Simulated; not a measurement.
**Molecular dynamics, with input and output: C5H5AlCl3N (part 2 of 2)**

Continued. System: C5H5AlCl3N (Al(py)Cl3). Method: UKS r2SCAN-d3bj/def2-SVP. The geometry comes from this level: PBE-D4/def2-SVP.

Geometry of the input (Å):
```
Al 0.0124  -0.0108  -2.5487
N  0.0339  -0.0504  -0.5367
C  1.0505  0.5243  0.1468
C  1.0477  0.5958  1.5419
C  -0.0366  0.0531  2.2465
C  -1.0807  -0.5508  1.5306
C  -1.0102  -0.5873  0.1361
H  1.8753  0.9135  -0.4705
H  1.8910  1.0702  2.0625
H  -0.0658  0.0962  3.3458
H  -1.9451  -0.9963  2.0422
H  -1.7831  -1.0624  -0.4880
Cl 2.0997  0.0237  -3.0185
Cl -1.0426  1.7915  -2.9764
Cl -1.0464  -1.8105  -3.0135
```

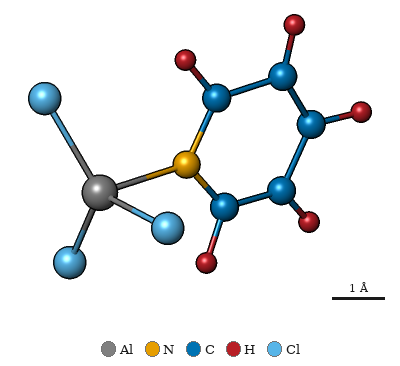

The geometry at step 10 of the log (ball-and-stick view, seen at a tilt).

Trajectory as extended XYZ, continued:
```
15
Properties=species:S:1:pos:R:3:forces:R:3 step=5 time_fs=10.0 energy=-50902.36357 temperature=1218.5
Al    0.0191   -0.0455   -2.6365   -0.1044   0.3601   1.0576
N     0.0416   -0.0663   -0.5322   -0.7913  -0.1268  -2.4506
C     1.0603    0.4822    0.1284   -0.2381   1.0045  -0.6350
C     0.9631    0.5881    1.5020    4.1207   2.3323   0.3289
C    -0.0110    0.0885    2.2576   -0.8685  -1.8696   1.6373
C    -0.9413   -0.5594    1.5057   -4.6442  -0.7871  -0.0694
C    -1.0492   -0.5198    0.1218    1.7905  -0.1011   0.8775
H     1.8217    1.0254   -0.5009   -0.3766  -0.8986   0.7091
H     1.7351    1.1082    2.0736    0.4881   0.2002  -0.4343
H     0.0417    0.0313    3.3730   -0.2767   0.3520  -0.8689
H    -1.8952   -0.9304    1.9088    0.3856  -0.2436   0.6861
H    -1.9597   -0.9058   -0.3612    0.6252   0.1111  -0.4279
Cl    2.0707    0.0390   -3.1729   -0.0461  -0.0938   0.0200
Cl   -1.0170    1.8025   -2.8553   -0.0224  -0.0832  -0.1691
Cl   -1.0965   -1.8208   -2.9097   -0.0416  -0.1563  -0.2614
15
Properties=species:S:1:pos:R:3:forces:R:3 step=6 time_fs=12.0 energy=-50901.81518 temperature=1216.0
Al    0.0167   -0.0492   -2.6576   -0.1021   0.4601   1.1360
N     0.0330   -0.0693   -0.5569   -0.0874   0.1825  -1.1521
C     1.0596    0.4766    0.1361    0.7712   1.5756  -2.5960
C     0.9715    0.6004    1.5118    4.6469   2.4925   0.2230
C    -0.0248    0.0707    2.2497    1.1110  -0.5458   3.9435
C    -0.9464   -0.5618    1.5102   -2.2311  -0.0951  -1.4076
C    -1.0336   -0.5108    0.1236   -1.4006  -1.2273  -0.6746
H     1.8761    1.0203   -0.6021   -1.7284  -1.6424   2.2584
H     1.8384    1.1526    2.0117   -1.0868  -0.6747  -0.5718
H     0.0401    0.0328    3.4520   -0.4432   0.2509  -2.8869
H    -1.7944   -0.9309    1.9584   -2.2178  -1.2940   1.4246
H    -2.0561   -0.9085   -0.4046    2.9620   0.9596   0.8839
Cl    2.0674    0.0352   -3.2061   -0.0969  -0.1003   0.0260
Cl   -1.0151    1.8078   -2.8266   -0.0148  -0.0858  -0.2335
Cl   -1.1108   -1.8163   -2.8851   -0.0822  -0.2558  -0.3729
15
Properties=species:S:1:pos:R:3:forces:R:3 step=7 time_fs=14.0 energy=-50902.10285 temperature=1488.9
Al    0.0145   -0.0506   -2.6786   -0.1047   0.5803   1.1861
N     0.0215   -0.0721   -0.5854    0.7397   0.5317   0.3274
C     1.0610    0.4724    0.1367    0.1634   1.0558  -2.4728
C     0.9915    0.6195    1.5272    3.4170   1.5090  -1.1266
C    -0.0327    0.0552    2.2498    2.6996   0.6782   3.2902
C    -0.9552   -0.5656    1.5123   -2.6758  -0.5115  -0.5670
C    -1.0228   -0.5029    0.1255   -2.2059  -1.2829  -1.1118
H     1.8659    0.9534   -0.6097   -1.3600  -1.1841   2.1345
H     1.8999    1.1802    1.9188   -1.2694  -0.6922   0.1507
H     0.0343    0.0430    3.4242   -0.5021   0.0625  -2.3098
H    -1.7671   -0.9531    2.0704   -1.3188  -0.8303   0.2545
H    -2.0401   -0.8518   -0.4185    2.7038   0.6589   0.9719
Cl    2.0630    0.0282   -3.2414   -0.1494  -0.1033   0.0414
Cl   -1.0135    1.8170   -2.7975    0.0056  -0.1149  -0.2985
Cl   -1.1221   -1.8103   -2.8578   -0.1430  -0.3574  -0.4703
15
Properties=species:S:1:pos:R:3:forces:R:3 step=8 time_fs=16.0 energy=-50902.34260 temperature=1573.3
Al    0.0113   -0.0504   -2.7000   -0.0426   0.7036   1.2246
N     0.0127   -0.0780   -0.6150    1.4064   0.8098   1.8803
C     1.0659    0.4684    0.1254   -2.7556  -0.6569   0.4057
C     1.0233    0.6454    1.5405    0.3455  -0.6158  -2.7799
C    -0.0299    0.0421    2.2637    3.1594   1.3536  -1.9558
C    -0.9752   -0.5706    1.5174   -2.7833  -0.7955   1.2737
C    -1.0221   -0.5015    0.1272    0.5619  -0.1009   0.1043
H     1.8086    0.8410   -0.5299    1.4282   0.5207  -0.3749
H     1.9111    1.1915    1.8290    0.0596   0.1510   1.1768
H     0.0152    0.0580    3.3052   -0.3239  -0.0546   2.0459
H    -1.7804   -0.9924    2.1927    0.2546   0.1126  -1.5235
H    -1.9118   -0.7467   -0.3997   -0.8694  -0.7058  -0.6326
Cl    2.0593    0.0216   -3.2777   -0.2340  -0.1054   0.0648
Cl   -1.0126    1.8277   -2.7679    0.0234  -0.1503  -0.3613
Cl   -1.1299   -1.8040   -2.8314   -0.2301  -0.4662  -0.5480
15
Properties=species:S:1:pos:R:3:forces:R:3 step=9 time_fs=18.0 energy=-50901.18770 temperature=1343.9
Al    0.0050   -0.0522   -2.7226    0.1139   0.9278   1.2766
N     0.0063   -0.0834   -0.6399    1.9712   0.9679   3.2084
C     1.0686    0.4619    0.1133   -6.1495  -2.0807   3.4807
C     1.0516    0.6724    1.5465   -1.8831  -2.2628  -3.5919
C    -0.0153    0.0321    2.2719    2.6443   1.3858  -5.6750
C    -1.0071   -0.5762    1.5295   -1.1055  -0.2728   1.6023
C    -1.0240   -0.5043    0.1319    4.8131   1.1031   2.5800
H     1.7955    0.7578   -0.4621    4.7920   1.9765  -3.2642
H     1.9251    1.2169    1.7742    0.9701   0.7017   1.6321
H    -0.0146    0.0714    3.2603   -0.2169   0.0385   4.9651
H    -1.7872   -1.0211    2.2442    0.4103   0.3865  -1.8994
H    -1.8125   -0.6630   -0.3980   -5.6902  -1.8976  -3.3510
Cl    2.0570    0.0136   -3.3140   -0.3713  -0.1053   0.0968
Cl   -1.0133    1.8395   -2.7373    0.0612  -0.2278  -0.4236
Cl   -1.1358   -1.7965   -2.8056   -0.3597  -0.6409  -0.6370
15
Properties=species:S:1:pos:R:3:forces:R:3 step=10 time_fs=20.0 energy=-50901.94955 temperature=1493.4
Al   -0.0006   -0.0542   -2.7458    0.2047   1.1794   1.3619
N     0.0034   -0.0848   -0.6527    2.2782   0.9580   3.8915
C     1.0578    0.4521    0.1115    0.0591   0.4262  -0.7887
C     1.0696    0.6954    1.5399   -1.4981  -2.1256  -2.9950
C     0.0092    0.0298    2.2566    1.0839   1.2931   0.6589
C    -1.0462   -0.5830    1.5480    1.6113   0.8876   0.3328
C    -1.0101   -0.5007    0.1472   -2.6370  -0.3794  -2.3331
H     1.9464    0.7724   -0.5148   -0.9256  -0.2379   0.6581
H     1.9603    1.2737    1.7760   -0.1409  -0.0705   1.1802
H    -0.0589    0.0806    3.3916    0.2356  -0.1047  -1.3158
H    -1.7932   -1.0283    2.2172   -0.4565  -0.0282  -0.9231
H    -1.9306   -0.6547   -0.5243    0.9738  -0.5295   1.4089
Cl    2.0532    0.0043   -3.3493   -0.4685  -0.1043   0.1065
Cl   -1.0147    1.8533   -2.7099    0.1293  -0.3691  -0.4789
Cl   -1.1419   -1.7896   -2.7794   -0.4495  -0.7951  -0.7642
15
Properties=species:S:1:pos:R:3:forces:R:3 step=12 time_fs=24.0 energy=-50901.25920 temperature=1246.6
Al   -0.0003   -0.0517   -2.7853    0.0784   1.2776   1.6354
N     0.0181   -0.0851   -0.6396    1.5373   0.5173   3.4037
C     1.0536    0.4393    0.0962    3.0584   1.4994  -1.4143
C     1.1048    0.7333    1.5053   -1.4209  -2.0742  -0.8502
C     0.0746    0.0459    2.2338   -2.4602   0.2067   1.8196
C    -1.0997   -0.5691    1.5748    4.4989   1.7772  -1.6820
C    -1.0089   -0.5011    0.1640   -3.8849  -0.4108  -2.5608
H     2.0737    0.7349   -0.5174   -2.7893  -0.6572   1.1745
H     1.9731    1.3226    1.9163   -0.9747  -0.7909  -0.2058
H    -0.1315    0.0636    3.4062    1.2726   0.2344  -2.2555
H    -1.8884   -1.0853    2.0941   -0.4634   0.0229   0.2480
H    -1.9876   -0.6759   -0.5375    2.2326  -0.1702   1.9845
Cl    2.0450   -0.0114   -3.4228   -0.5631  -0.0930   0.1237
Cl   -1.0130    1.8788   -2.6583    0.2679  -0.6267  -0.5599
Cl   -1.1558   -1.7853   -2.7408   -0.3899  -0.7126  -0.8607
15
Properties=species:S:1:pos:R:3:forces:R:3 step=13 time_fs=26.0 energy=-50901.57368 temperature=1317.1
Al   -0.0008   -0.0487   -2.8040    0.0463   1.1948   1.8234
N     0.0322   -0.0894   -0.6194    0.7722   0.2106   2.5990
C     1.0658    0.4382    0.0859    0.8278   0.7869   0.4476
C     1.1193    0.7438    1.4813   -2.3162  -2.6381   0.2743
C     0.1028    0.0536    2.2340   -2.7268  -0.0257  -2.1968
C    -1.1010   -0.5496    1.5836    3.1701   0.5906  -1.5078
C    -1.0221   -0.5054    0.1668    0.9459   0.7955   0.7622
H     1.9913    0.6672   -0.4401   -0.0756   0.2107  -0.7301
H     1.9336    1.2919    1.9893   -0.2107  -0.3173  -0.4902
H    -0.1186    0.0525    3.2687    0.9690   0.4406   1.7604
H    -1.9649   -1.1256    2.0538    1.2323   1.1201  -0.2238
H    -1.8700   -0.6771   -0.4040   -1.9615  -1.0006  -1.2395
Cl    2.0419   -0.0191   -3.4611   -0.6365  -0.0810   0.1523
Cl   -1.0095    1.8873   -2.6332    0.3071  -0.6883  -0.5947
Cl   -1.1646   -1.7842   -2.7257   -0.3435  -0.5985  -0.8362
15
Properties=species:S:1:pos:R:3:forces:R:3 step=14 time_fs=28.0 energy=-50900.40767 temperature=1039.1
Al    0.0013   -0.0467   -2.8173   -0.0178   1.0797   1.9559
N     0.0486   -0.0934   -0.5958   -0.2326  -0.1631   1.7083
C     1.0771    0.4422    0.0796   -3.6037  -0.3505   3.0926
C     1.1257    0.7411    1.4573   -2.6055  -2.6299   1.4765
C     0.1223    0.0613    2.2294   -2.5095  -0.1419  -6.0626
C    -1.0914   -0.5286    1.5866    2.1736  -0.1574  -1.3962
C    -1.0289   -0.5066    0.1752    6.4148   2.3770   3.8325
H     1.9094    0.6144   -0.3984    4.7604   1.3567  -3.5961
H     1.8862    1.2577    2.0465    0.4238   0.0468  -0.6713
H    -0.0883    0.0494    3.1915    0.3898   0.4950   5.5974
H    -2.0061   -1.1370    2.0125    2.0250   1.6101  -0.1749
H    -1.8050   -0.7139   -0.3196   -6.6013  -2.2529  -4.5015
Cl    2.0383   -0.0295   -3.5006   -0.6974  -0.0675   0.1870
Cl   -1.0046    1.8928   -2.6085    0.3465  -0.7397  -0.6223
Cl   -1.1739   -1.7840   -2.7107   -0.2661  -0.4621  -0.8253
15
Properties=species:S:1:pos:R:3:forces:R:3 step=15 time_fs=30.0 energy=-50901.48617 temperature=1534.6
Al    0.0078   -0.0442   -2.8244   -0.1773   0.9587   2.0129
N     0.0646   -0.0918   -0.5680   -1.4315  -0.7417   0.5861
C     1.0748    0.4469    0.0815    2.5712   0.9181  -0.8191
C     1.1218    0.7282    1.4372   -1.5071  -1.6088   2.7824
C     0.1325    0.0711    2.2050   -3.8592  -0.4572   1.1924
C    -1.0759   -0.5055    1.5844    1.8732  -0.1581  -0.8398
C    -1.0166   -0.5001    0.2000   -1.9009  -0.2922  -2.5387
H     2.0115    0.6233   -0.5018   -0.7369   0.2651  -0.0191
H     1.8542    1.2376    2.0872    0.3879  -0.0526  -1.1221
H    -0.0578    0.0481    3.3355    1.3960   0.5225  -1.2382
H    -1.9893   -1.0890    1.9691    1.6189   1.2439   0.3448
H    -1.9779   -0.8403   -0.4010    2.2088   0.5768   0.9786
Cl    2.0345   -0.0420   -3.5401   -0.7307  -0.0555   0.2231
Cl   -1.0004    1.8976   -2.5847    0.4057  -0.8129  -0.6470
Cl   -1.1839   -1.7839   -2.6943   -0.1182  -0.3062  -0.8963
```

Results in brief:

```json
{"quantity": "outcome", "value": "finished"}
{"quantity": "mean temperature over the second half", "value": "1336 K"}
{"quantity": "trajectory", "value": "15 steps, 30 fs"}
{"quantity": "ensemble", "value": "nvt_langevin"}
{"quantity": "temperature in the input", "value": "1500 K"}
{"quantity": "time step", "value": "2 fs"}
{"quantity": "potential energy (last step)", "value": "−50901.4862 eV"}
{"quantity": "mean-field energy (last step)", "value": "−50901.3087 eV"}
{"quantity": "dispersion energy (last step)", "value": "−0.1775 eV"}
{"quantity": "SCF solution under orbital rotations (last step)", "value": "stable"}
{"quantity": "largest force (length of the vector) (last step)", "value": "4.065 eV/Å"}
{"quantity": "dipole moment (last step)", "value": "6.15 D"}
{"quantity": "wall time", "value": "65 s (CPU time 77 s)"}
{"quantity": "peak memory", "value": "0.98 GiB"}
```

The program warns: the dispersion correction has no parameters fitted for this combination and takes those fitted for r2SCAN with other terms. So short a trajectory is not equilibrated. The logged temperature at the start can lie below the typed one, since it is counted over all degrees of freedom.

Hardware used: one NVIDIA H100 GPU, with 2 threads of AMD EPYC 7R13. The host and GPU were shared with other jobs. The program was a development build.
